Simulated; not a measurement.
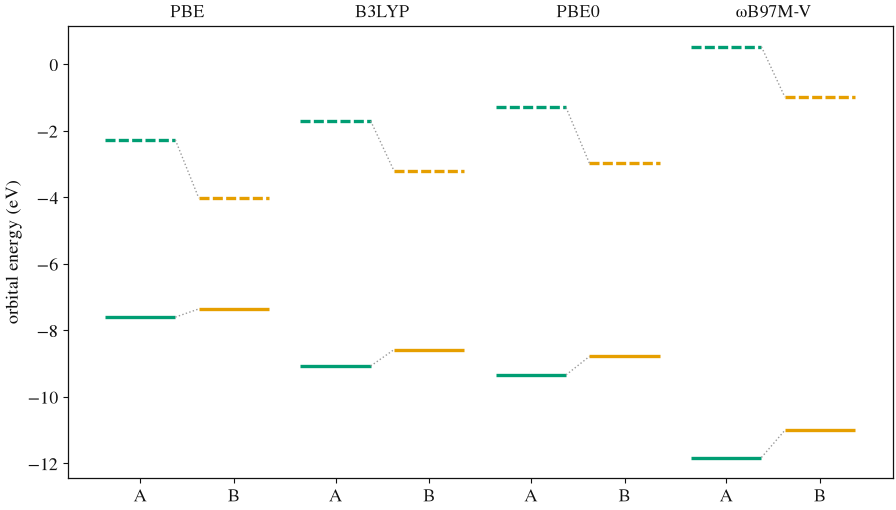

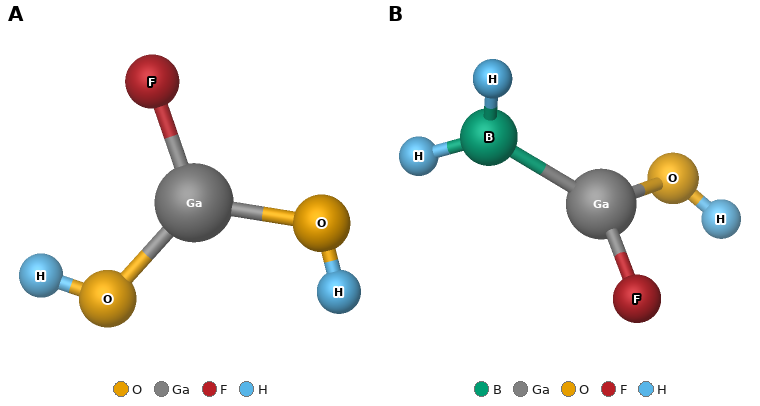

One change: A, GaH₂O₂F (SMILES [OH][Ga]([OH])[F]), becomes B, GaBH₃OF (SMILES [BH2][Ga]([OH])[F]). OH on Ga is replaced by BH₂. HOMO (solid) and LUMO (dashed) computed in def2-TZVPP at PBE0-D4/def2-TZVP geometries, both minima by their frequencies, gas phase. Empty levels above zero depend strongly on the basis.

### What does the change do to HOMO and LUMO?

PBE: the HOMO rises by 0.25 eV, the LUMO falls by 1.75 eV, and the separation goes from 5.33 to 3.33 eV. B3LYP: the HOMO rises by 0.49 eV, the LUMO falls by 1.51 eV, and the separation goes from 7.37 to 5.37 eV. PBE0: the HOMO rises by 0.56 eV, the LUMO falls by 1.68 eV, and the separation goes from 8.04 to 5.80 eV. ωB97M-V: the HOMO rises by 0.82 eV, the LUMO falls by 1.51 eV, and the separation goes from 12.35 to 10.02 eV.

### Do the functionals agree on the effect?

They agree on the direction for both levels; the HOMO shift lies between 0.25 and 0.82 eV and the LUMO shift between −1.75 and −1.51 eV, while the separations themselves differ by up to 7.0 eV between functionals.
